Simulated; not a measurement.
# One crystal, many levels of theory: MoSSe/WS2 (heterobilayer)

Which level of theory is worth its cost for the gap of MoSSe/WS2 (heterobilayer)?

Program: an electronic-structure code. Level of theory: density functionals, hybrids and G0W0, plane waves, PAW. Results are calculated unless marked as measured.

### 1. Starting point

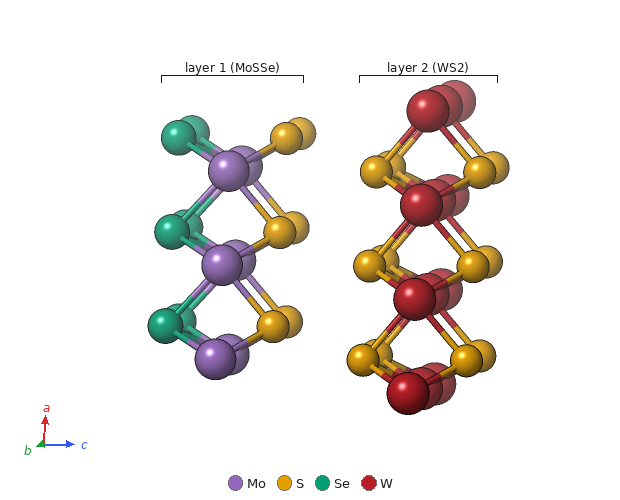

The cell as given, from the side, with the c axis across the page (molybdenum purple, sulfur orange, selenium teal, tungsten red). 3×2×1 cells are drawn. Bonds to atoms that aren't drawn are left out. Some periodic images of atoms are drawn too.

The cell holds 6 atoms: 1 Mo, 3 S, 1 Se and 1 W. Cell: a = 3.155 Å, b = 3.155 Å, c = 41.700 Å, α = 90.0°, β = 90.0°, γ = 120.0°. It derives from Mo1S1Se1. Regions: layer 1 (MoSSe), 3 atoms (1 Mo, 1 S and 1 Se); layer 2 (WS2), 3 atoms (1 W and 2 S). Vacuum lies along c.

The structure was relaxed with LDA. The runs that relaxed it are not among those shown. Spin-orbit coupling is left out unless a step names it. The Coulomb interaction is cut off across the vacuum.

### 2. LDA on the 9×9×1 mesh

The cheap functional maps the bands first; the places of the edges decide which points the dearer methods must see.

This step: DFT, LDA, plane waves, PAW; PAW set soft_1.

The input, input.yaml:

```yaml
crystal:
  lattice:
    - [3.1550065893, 0.0, 0.0]
    - [-1.5775032947, 2.7323158554, 0.0]
    - [0.0, 0.0, 41.7]
  atoms:
    - { symbol: Mo, position: [0.3333333333, 0.6666666667, 0.4301214285] }
    - { symbol: S, position: [0.6666666667, 0.3333333333, 0.4668163373] }
    - { symbol: Se, position: [0.6666666667, 0.3333333333, 0.3893680195] }
    - { symbol: W, position: [0.0, 0.0, 0.5734614976] }
    - { symbol: S, position: [0.3333333333, 0.6666666667, 0.6106319805] }
    - { symbol: S, position: [0.3333333333, 0.6666666667, 0.5362741724] }
  periodic: [true, true, false]
kpoints:
  mp_grid: { grid: [9, 9, 1] }
  band_path:
    path:
      - [0, 0, 0]
      - [0.5, 0, 0]
      - [0.3333333333333, 0.3333333333333, 0]
      - [0, 0, 0]
    npoints: 10
hamiltonian:
  xc: lda
  pseudopotentials: { kind: paw, paw: { folder: soft_1 }, xc_functional: pbe }
scf:
  occupations: { method: fermi_dirac, width: 0.02 }
  n_extra_bands: 6
output:
  eigenvalues: true
  forces: true
  stress: true
  write_density: true
  write_potential: true
  elf: true
  volumetric_format: npy
```

Started as:

```console
dft run input.yaml --threads 2 --pin off --max-ram 92160MiB --backend cuda --events-out ev --progress --plain --runs-dir out --devices 1 --max-vram 13GiB
```

Numbers of over 12 decimals in the logs are rounded to 6 here.

The log of the run:

```text
scf.n_extra_bands = 6 over 31 filled bands (N_el = 62.0): the run solves 37 bands
GPUs: using 1 of 1 available (devices: 1).
Engine: dft, x86_64-unknown-linux-gnu
Pseudopotentials: kind: paw
Pseudopotential: Mo, paw, valence charge 14, recommended cutoff 420 eV (normal), soft_1/Mo.paw
Pseudopotential: S, paw, valence charge 6, recommended cutoff 420 eV (normal), soft_1/S.paw
Pseudopotential: Se, paw, valence charge 16, recommended cutoff 420 eV (normal), soft_1/Se.paw
Pseudopotential: W, paw, valence charge 14, recommended cutoff 420 eV (normal), soft_1/W.paw
Functional definition: SPW92
  exchange = slater_x
  correlation = pw_c
device memory: the entry about to start is reckoned to put 4.2 GiB on a device that reports 56.9 GiB free (of which the cap on the GPU budget leaves the run 13.0 GiB)
GPU FFT provider: cuFFT
GPU libraries: cuBLAS 13.8.2, cuFFT 12.4.0, cuSOLVER 12.3.4
Crystal: 6 atoms, lattice volume = 359.474 Å³
Basis set: ecut = 420 eV, 6919 PW (Γ)
Bands: 37, of which v1, the nominal top of the filled ones, is band 31 counted from 1 (30 counted from 0)
Symmetry: 6 space group operations
Space group: P3m1 (ITA 156), of the structure as read, at distance tolerance 7.1e-5 Å
k-points: 12 of 81 (time reversal used)
Non-local potential: Mo, projectors of the file, l = 0: 3, l = 1: 2, l = 2: 2, l = 3: 1
Non-local potential: S, projectors of the file, l = 0: 2, l = 1: 2, l = 2: 1
Non-local potential: Se, projectors of the file, l = 0: 2, l = 1: 2, l = 2: 3, l = 3: 1
Non-local potential: W, projectors of the file, l = 0: 3, l = 1: 2, l = 2: 2, l = 3: 1
PAW form: soft (Blöchl's): semilocal exchange-correlation on the pseudo side does not see the compensation charge
PAW frozen core: Mo, regenerated for the run's functional, and the local potential with it (the file was generated under x = pbe(κ = 0.804, μ = 0.219515), c = pbe(β = 0.066725))
PAW frozen core: S, regenerated for the run's functional, and the local potential with it (the file was generated under x = pbe(κ = 0.804, μ = 0.219515), c = pbe(β = 0.066725))
PAW frozen core: Se, regenerated for the run's functional, and the local potential with it (the file was generated under x = pbe(κ = 0.804, μ = 0.219515), c = pbe(β = 0.066725))
PAW frozen core: W, regenerated for the run's functional, and the local potential with it (the file was generated under x = pbe(κ = 0.804, μ = 0.219515), c = pbe(β = 0.066725))
PAW one-centre angular grid: Mo, 590 points (default); XC on 64 Gauss nodes
PAW one-centre angular grid: S, 110 points (default); XC on 64 Gauss nodes
PAW one-centre angular grid: Se, 590 points (default); XC on 64 Gauss nodes
PAW one-centre angular grid: W, 590 points (default); XC on 64 Gauss nodes
Initial wavefunctions: pseudopotential atomic-orbital guess
GPU buffer pool allocated for 165888 grid points (all kernels)
GPU transforms: local potential and band sums: pruned to the plane-wave sphere, on 24×24×288
Functional: x = slater, c = lda
SCF iter   1: F=—  HF=-22972.307414 eV  |F-HF|=—  |Δ(HF+E_count)|=         —  Δρ=3.47e-2  dr2=6.03e0  ethr=3.10e-3  ⟨swp⟩=17.9  Hψ=3509  notcnv=0
preconditioner: auto → Resta (q_TF=auto, 2.036 Å⁻¹)  ε∞=2.9  [insulator: Δε(μ)=0.844 eV  Ē_g=8.617 eV  σ=0.020 eV  W_gap=1.00  n_scr=26 (ndim 8)  ℏωp=11.8 eV  f_vac=0.687  D(μ)=0.00/eV (n_scr^D=0)  ε∞_Penn≈2.9  vacuum switching on, ρ_ref=5.4e-3 e/Å³]
SCF iter   2: F=—  HF=-22971.197513 eV  |F-HF|=—  |Δ(HF+E_count)|=    1.11e0  Δρ=1.88e-2  dr2=4.17e0  ethr=3.10e-3  ⟨swp⟩=4.8  Hψ=1220  notcnv=0  defer=20
preconditioner: auto → LDOS  [metal: Δε(μ)=0.124 eV  Ē_g=7.954 eV  σ=0.020 eV  W_gap=0.50  n_scr=26 (ndim 8)  ℏωp=11.8 eV  f_vac=0.687  D(μ)=0.62/eV (n_scr^D=6)  β→1.0]
SCF iter   3: F=—  HF=-22970.816178 eV  |F-HF|=—  |Δ(HF+E_count)|=   3.81e-1  Δρ=8.64e-3  dr2=1.03e0  ethr=3.10e-3  ⟨swp⟩=5.2  Hψ=1100  notcnv=0  defer=18
SCF iter   4: F=—  HF=-22970.675281 eV  |F-HF|=—  |Δ(HF+E_count)|=   1.41e-1  Δρ=4.84e-3  dr2=3.59e-1  ethr=1.67e-3  ⟨swp⟩=4.1  Hψ=864  notcnv=0  defer=17
SCF iter   5: F=—  HF=-22970.646775 eV  |F-HF|=—  |Δ(HF+E_count)|=   2.85e-2  Δρ=2.30e-3  dr2=1.72e-1  ethr=5.80e-4  ⟨swp⟩=4.8  Hψ=933  notcnv=0  defer=16
SCF iter   6: F=—  HF=-22970.638787 eV  |F-HF|=—  |Δ(HF+E_count)|=   7.99e-3  Δρ=2.08e-3  dr2=5.19e-2  ethr=2.77e-4  ⟨swp⟩=4.3  Hψ=729  notcnv=0  defer=16
SCF iter   7: F=—  HF=-22970.632792 eV  |F-HF|=—  |Δ(HF+E_count)|=   6.00e-3  Δρ=9.99e-4  dr2=1.20e-2  ethr=8.37e-5  ⟨swp⟩=2.9  Hψ=689  notcnv=0  defer=16
SCF iter   8: F=—  HF=-22970.631609 eV  |F-HF|=—  |Δ(HF+E_count)|=   1.18e-3  Δρ=3.80e-4  dr2=2.75e-3  ethr=1.94e-5  ⟨swp⟩=3.8  Hψ=866  notcnv=0  defer=16
SCF iter   9: F=—  HF=-22970.631405 eV  |F-HF|=—  |Δ(HF+E_count)|=   2.04e-4  Δρ=1.65e-4  dr2=6.02e-5  ethr=4.44e-6  ⟨swp⟩=2.8  Hψ=732  notcnv=0  defer=16
SCF iter  10: F=—  HF=-22970.631592 eV  |F-HF|=—  |Δ(HF+E_count)|=   1.87e-4  Δρ=7.70e-5  dr2=2.60e-5  ethr=9.70e-8  ⟨swp⟩=3.9  Hψ=1077  notcnv=0  defer=16
SCF iter  11: F=—  HF=-22970.631598 eV  |F-HF|=—  |Δ(HF+E_count)|=   5.78e-6  Δρ=2.73e-5  dr2=5.90e-6  ethr=4.20e-8  ⟨swp⟩=2.8  Hψ=741  notcnv=0  defer=16
SCF iter  12: F=—  HF=-22970.631599 eV  |F-HF|=—  |Δ(HF+E_count)|=   1.05e-6  Δρ=6.95e-6  dr2=1.87e-7  ethr=9.52e-9  ⟨swp⟩=2.9  Hψ=774  notcnv=0  defer=16
SCF iter  13: F=-22970.631599 eV  HF=-22970.631599 eV  |F-HF|=5.91e-8  |Δ(HF+E_count)|=   2.37e-7  Δρ=3.57e-6  dr2=1.00e-7  ethr=1.61e-10  ⟨swp⟩=30.2  Hψ=5959  notcnv=0
SCF 1 converged in 13 iterations: F = -22970.631599 eV  dr2 = 1.00e-7
[...]
device memory: the entry about to start is reckoned to put 2.8 GiB on a device that reports 57.3 GiB free (of which the cap on the GPU budget leaves the run 13.0 GiB)
NSCF: frozen V_eff on 31 k-points
WARN: The output density's exchange-correlation potential varies sharply where the density is thin. Do not read a vacuum level from v_tot or v_xc, or from such a field of the output density. On a cell that repeats whose density bears no net charge and no dipole along the vacuum's axis use v_es (v_loc + v_h of the components); under efield.dipole_correction with no amplitude use v_es + v_field, which holds any externa [...]
SCF converged after 13 iterations
Free energy (F): -22970.631599 eV
Harris-Foulkes:  -22970.631599 eV  (|F-HF|=5.91e-8)
Internal energy: -22970.631599 eV  (E = F + TS)
E sigma→0 (E₀):  -22970.631599 eV
Fermi energy:    -4.624145 eV
--- Per-component energies (eV) ---
  E_band       = -1726.651442
  E_kinetic    = 1281.255177
  E_local      = -268238.534892  (includes V_loc(G=0)·N_el)
  E_nonlocal   = -109.341319
  E_hartree    = 133344.942692
  E_xc         = -793.557816
  E_vxc        = -794.325347  (∫ρ·V_xc dr)
  E_paw        = -15200.971367  (= ΣΔE_a)
  E_vpaw       = -555.554859  (= ΣTr[D̂ρ^β])
  E_aug_tail   = -0.000172  (compensation charges beyond the density's cutoff)
  E_ewald      = 126742.143080
  E_core_change = 3.433018  (= ΣΔE_core)
  E_smearing   = -0.000000  (= −TS)
  E_closure    = 0.000000  (closes the sum)
  Σ components = -22970.631599   (vs F -22970.631599, Δ=0.00e0)
--- Forces (eV/Å), atoms counted from 1 ---
  atom   1  Mo     0.00000000    -0.00000000     0.00342711
  atom   2  S     -0.00000000     0.00000000    -0.00107445
  atom   3  Se     0.00000000     0.00000000    -0.00258035
  atom   4  W      0.00000000    -0.00000000     0.00028433
  atom   5  S      0.00000000     0.00000000     0.00110618
  atom   6  S      0.00000000     0.00000000    -0.00100594
  max |Σ_I F_I| component: 1.57e-4 eV/Å
--- 2D stress c σ (N/m, compression-positive) ---
        0.003842       0.000000       0.000000
        0.000000       0.003842       0.000000
        0.000000       0.000000       0.000000
  P = ½ c Tr σ = 0.0038 N/m
--- Band table (eV; the first three rows and the last of 12) ---
  k-point 0: bands = [... 27 lower, -6.9652, -6.9652, -6.1172, -5.0730, -2.8376, -2.8376, -2.6204, -2.6204, ... 2 higher]
  k-point 1: bands = [... 27 lower, -7.0065, -6.8615, -6.1220, -5.3797, -3.1884, -3.0328, -2.8130, -2.7961, ... 2 higher]
  k-point 2: bands = [... 27 lower, -7.2961, -7.0095, -6.4792, -6.2099, -3.9102, -3.2521, -3.2483, -2.8952, ... 2 higher]
  k-point 11: bands = [... 27 lower, -8.1278, -7.8548, -5.8769, -5.5954, -4.0177, -3.7533, -3.1438, -2.5398, ... 2 higher]
```

Run time: 7.7 s. Hardware: 1 × NVIDIA H100 80GB HBM3 (shared by 6 runs) with 2 threads of AMD EPYC 7R13 (Zen 3), shared host; peak memory 1.1 GiB.

Numbers from this step:

```yaml
filled_bands: 31
gap: 0.8764 eV
valence_top_at: Γ
conduction_bottom_at: k = (0.167, 0.167, 0.000)
least_direct_gap: 1.578 eV
cell_height: 41.7 Å
thickness_between_outer_atoms: 9.227 Å
ionisation_potential_top_face: 5.463 eV
electron_affinity_top_face: 4.587 eV
```

The gap is indirect, with the least direct gap 0.70 eV higher.

### 3. LDA+SOC on the 9×9×1 mesh

The many-body steps leave out spin-orbit coupling, so its effect is taken from a two-component run, with twice the bands.

This step: DFT, LDA with spin-orbit coupling, plane waves, PAW; PAW set soft_1.

Changes to input.yaml since step 2:

```diff
@@ -17,13 +17,16 @@
     path:
-      - [0, 0, 0]
-      - [0.5, 0, 0]
-      - [0.3333333333333, 0.3333333333333, 0]
-      - [0, 0, 0]
-    npoints: 10
+      - [0.0, 0.0, 0.0]
+      - [0.5, 0.0, 0.0]
+      - [0.3333333333, 0.3333333333, 0.0]
+      - [0.1666666667, 0.1666666667, 0.0]
+    npoints: 1
 hamiltonian:
   xc: lda
-  pseudopotentials: { kind: paw, paw: { folder: soft_1 }, xc_functional: pbe }
+  pseudopotentials: { kind: paw_fr, paw: { folder: soft_1 }, xc_functional: pbe }
 scf:
   occupations: { method: fermi_dirac, width: 0.02 }
-  n_extra_bands: 6
+  n_extra_bands: 12
+magnetization:
+  noncollinear: true
+  spin_orbit: true
 output:
@@ -32,5 +35 @@
   stress: true
-  write_density: true
-  write_potential: true
-  elf: true
-  volumetric_format: npy
```

The log of the run:

```text
[...]
GPUs: using 1 of 1 available (devices: 1).
[...]
non-collinear run that drives no moment, with spin-orbit: no starting moment large enough to seed its density (crystal.atoms[].spin), no starting occupations that ask for one, no magnetisation constraint and no magnetic field, so the semilocal B_xc is pinned to zero
[...]
GPU FFT provider: cuFFT
GPU libraries: cuBLAS 13.8.2, cuFFT 12.4.0, cuSOLVER 12.3.4
Crystal: 6 atoms, lattice volume = 359.474 Å³
Basis set: ecut = 420 eV, 6919 PW (Γ)
Bands: 74, of which v1, the nominal top of the filled ones, is band 62 counted from 1 (61 counted from 0)
Symmetry: 6 space group operations + 6 with time reversal
[...]
k-points: 12 of 81 (time reversal used)
Projection manifold: j_resolved (fully-relativistic pseudo-atomic orbitals)
[...]
atom   2  S     -0.00000000     0.00000000     0.00011203
  atom   3  Se    -0.00000000     0.00000000    -0.00754934
  atom   4  W      0.00000000    -0.00000000    -0.00008846
  atom   5  S     -0.00000000     0.00000000     0.00170426
  atom   6  S      0.00000000     0.00000000    -0.00124389
  max |Σ_I F_I| component: 1.75e-4 eV/Å
--- 2D stress c σ (N/m, compression-positive) ---
       -0.013918       0.000000       0.000000
        0.000000      -0.013918       0.000000
        0.000000       0.000000       0.000000
  P = ½ c Tr σ = -0.0139 N/m
--- Band table (eV; the first three rows and the last of 12) ---
  k-point 0: bands = [... 58 lower, -6.0948, -6.0948, -5.0581, -5.0581, -2.8860, -2.8860, -2.8010, -2.8010, ... 8 higher]
  k-point 1: bands = [... 58 lower, -6.1302, -6.0841, -5.3704, -5.3628, -3.2091, -3.1967, -3.0471, -3.0359, ... 8 higher]
  k-point 2: bands = [... 58 lower, -6.4837, -6.4572, -6.1972, -6.1869, -3.9252, -3.8908, -3.3049, -3.2932, ... 8 higher]
  k-point 11: bands = [... 58 lower, -5.9555, -5.7977, -5.7902, -5.3710, -4.0247, -4.0115, -3.7851, -3.7546, ... 8 higher]
[key lines of the parts left out:]
SCF converged after 14 iterations
Magnetization: |M| = 0.0000 μB,  M = (+0.0000, +0.0000, +0.0000) μB
Free energy (F): -22995.564769 eV
Fermi energy:    -4.617785 eV
```

Wall time 12 s (1 × NVIDIA H100 80GB HBM3 (shared by 6 runs) with 2 threads); peak memory 1.2 GiB.

Numbers from this step:

```
gap                             : 0.8556 eV
valence top at                  : Γ
conduction bottom at            : k = (0.167, 0.167, 0.000)
least direct gap                : 1.346 eV
cell height                     : 41.7 Å
thickness between outer atoms   : 9.227 Å
ionisation potential (top face) : 5.450 eV
electron affinity (top face)    : 4.594 eV
```

The gap stands −0.02 eV against LDA.

[end of part 1 of 2]

[Paths, hosts, dates, memory and timing lines, banners, echoed tables and standing remarks are left out of the program output.]

[Logs are printed without paths, hosts, clocks, repeated set-up lines and the standing remarks that a program may print on its own settings, such as how far it seeks lower states.]

[Runs of the session that timed out or met a known fault of the program may be left out.]

[Cells called generated may have been cut or substituted from an entry of the Crystallography Open Database or the Materials Project.]

[Hosts, paths, dates, database ids (printed as entryN), source tags and the programs' standing remarks are cut or masked in the printed files.]
